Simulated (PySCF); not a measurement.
# C4H7FO2: NMR shielding calculation

System: C4H7FO2, SMILES FC1COCOC1.
Method: GIAO PBE0/pcSseg-1 NMR shielding, non-relativistic, IEF-PCM water (PySCF 2.14.0).

The geometry comes from this level: PBE0-D3(BJ)/def2-SVP. Figures and captions count atoms from 1; the log counts them from 0 in places.

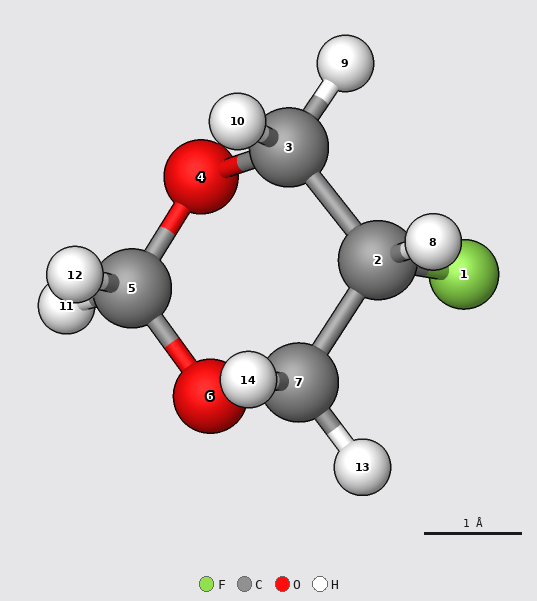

Figure 1. The structure as given in the input (ball-and-stick view, seen at a tilt; atoms are numbered from 1 in the order of the input). Bond lengths as drawn: C–C 1.52 Å, C–F 1.38 Å, C–H 1.10 to 1.12 Å and C–O 1.39 to 1.40 Å.

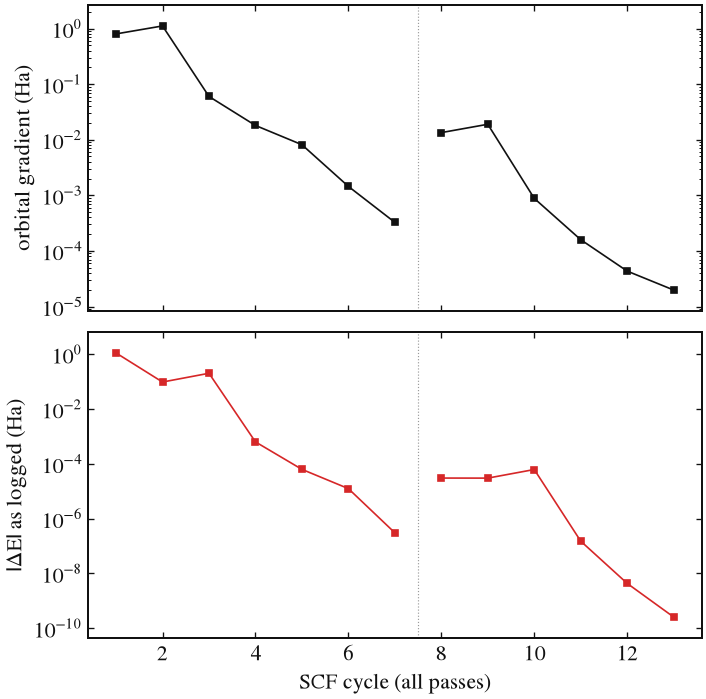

Figure 2. Convergence of the self-consistent field: orbital gradient and size of the energy change against the SCF cycle. The dotted line marks the change from a coarse to the final integration grid. The first 7 cycles use a coarse grid, the final grid takes over at cycle 8, and the field converges after 13 cycles in all.

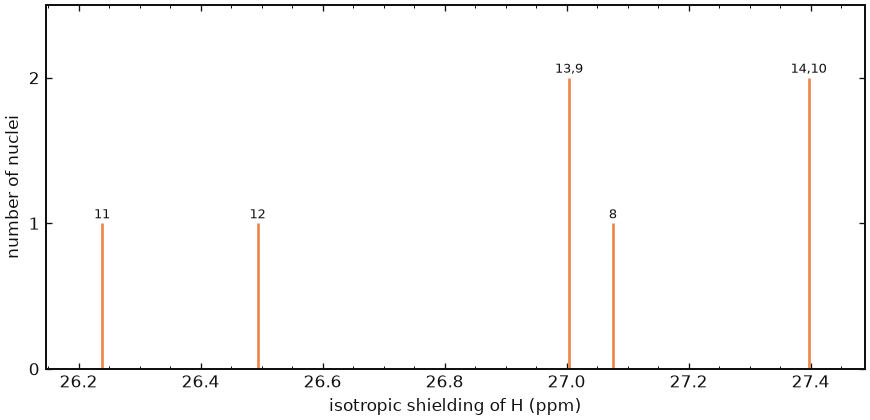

Figure 3. Isotropic shieldings of the hydrogen nuclei in this fixed geometry, labelled by atom number; shielding grows to the right, so chemical shift grows to the left. The least shielded is H11 (26.2 ppm), the most shielded H10 (27.4 ppm).

The input that produced these results follows, with the program's output.

**Input**
```
{"job": {"xc": "PBE0", "basis": "pcSseg-1", "solvent": "water", "kind": "nmr", "pop": false}, "charge": 0, "multiplicity": 1}
F      1.512474    -0.759059    -1.359698
C      1.154940    -0.257214    -0.130455
C      0.554709     1.126113    -0.303638
O     -0.719628     1.062797    -0.886020
C     -1.569353     0.226066    -0.172650
O     -1.112293    -1.085174    -0.121419
C      0.133725    -1.175578     0.515823
H      2.062531    -0.199833     0.497663
H      1.192123     1.732992    -0.961964
H      0.510510     1.619708     0.690585
H     -2.536224     0.217719    -0.692249
H     -1.700477     0.619192     0.864409
H      0.468409    -2.220241     0.446769
H      0.047877    -0.907958     1.590676
```

The first line tells a small driver script what to run in PySCF; the rest is the geometry in Å.

Run as:
```bash
OMP_NUM_THREADS=1 python <driver script> task.json out
```

**Output**
```
coarse grid: 11944 points
cycle   1  E = -406.2601847320  dE =  1.111e+00  |g| = 8.024e-01  |ddm| = 3.201e+00
cycle   2  E = -406.1636219121  dE =  9.656e-02  |g| = 1.116e+00  |ddm| = 1.156e+00
cycle   3  E = -406.3652282439  dE = -2.016e-01  |g| = 6.012e-02  |ddm| = 7.271e-01
cycle   4  E = -406.3658598588  dE = -6.316e-04  |g| = 1.809e-02  |ddm| = 4.616e-02
cycle   5  E = -406.3659227026  dE = -6.284e-05  |g| = 8.145e-03  |ddm| = 1.758e-02
cycle   6  E = -406.3659351479  dE = -1.245e-05  |g| = 1.448e-03  |ddm| = 5.435e-03
cycle   7  E = -406.3659354519  dE = -3.041e-07  |g| = 3.265e-04  |ddm| = 1.080e-03
final grid: 116456 points
cycle   8  E = -406.4349104116  dE = -3.024e-05  |g| = 1.345e-02  |ddm| = 2.416e-02
cycle   9  E = -406.4348803285  dE =  3.008e-05  |g| = 1.899e-02  |ddm| = 1.755e-02
cycle  10  E = -406.4349422975  dE = -6.197e-05  |g| = 8.819e-04  |ddm| = 1.040e-02
cycle  11  E = -406.4349424483  dE = -1.508e-07  |g| = 1.593e-04  |ddm| = 7.784e-04
cycle  12  E = -406.4349424527  dE = -4.330e-09  |g| = 4.333e-05  |ddm| = 1.235e-04
cycle  13  E = -406.4349424529  dE = -2.563e-10  |g| = 1.979e-05  |ddm| = 4.102e-05
converged SCF energy = -406.4349424529

GIAO shielding tensors (ppm)
atom      isotropic    diamagn.    paramagn.     s11        s22        s33       span
  0 F      396.709     474.999     -78.290    336.505    422.604    431.017     94.512
  1 C       98.402     245.391    -146.989     65.666     79.113    150.429     84.763
  2 C      114.702     245.476    -130.774     94.747    106.399    142.960     48.213
  3 O      287.459     396.824    -109.366    209.300    315.660    337.417    128.118
  4 C       90.699     242.754    -152.055     69.508     91.684    110.904     41.396
  5 O      287.445     396.824    -109.380    209.264    315.676    337.394    128.129
  6 C      114.722     245.485    -130.763     94.710    106.413    143.044     48.334
  7 H       27.076      29.330      -2.254     23.131     27.083     31.014      7.884
  8 H       27.005      28.140      -1.135     23.213     25.753     32.049      8.836
  9 H       27.397      29.201      -1.804     23.802     26.393     31.997      8.195
 10 H       26.238      27.292      -1.054     21.999     25.421     31.296      9.296
 11 H       26.493      28.705      -2.211     21.703     26.640     31.137      9.434
 12 H       27.003      28.136      -1.134     23.212     25.748     32.048      8.836
 13 H       27.396      29.203      -1.806     23.805     26.389     31.995      8.190
```

**Key numbers**

```json
{"quantity": "outcome", "value": "converged"}
{"quantity": "total energy", "value": "−406.434942 hartree"}
{"quantity": "HOMO", "value": "−7.78 eV"}
{"quantity": "LUMO", "value": "1.67 eV"}
{"quantity": "dipole moment", "value": "4.20 D"}
{"quantity": "isotropic shielding, F", "value": "396.7 ppm"}
{"quantity": "isotropic shielding, C", "value": "90.7 to 114.7 ppm"}
{"quantity": "isotropic shielding, O", "value": "287.4 ppm"}
{"quantity": "isotropic shielding, H", "value": "26.2 to 27.4 ppm"}
{"quantity": "hardware", "value": "1 CPU thread, shared host"}
{"quantity": "wall time", "value": "11 s"}
{"quantity": "peak memory", "value": "0.95 GiB"}
```

Hardware: one thread of Arm Neoverse V2. The machine was shared with other jobs.
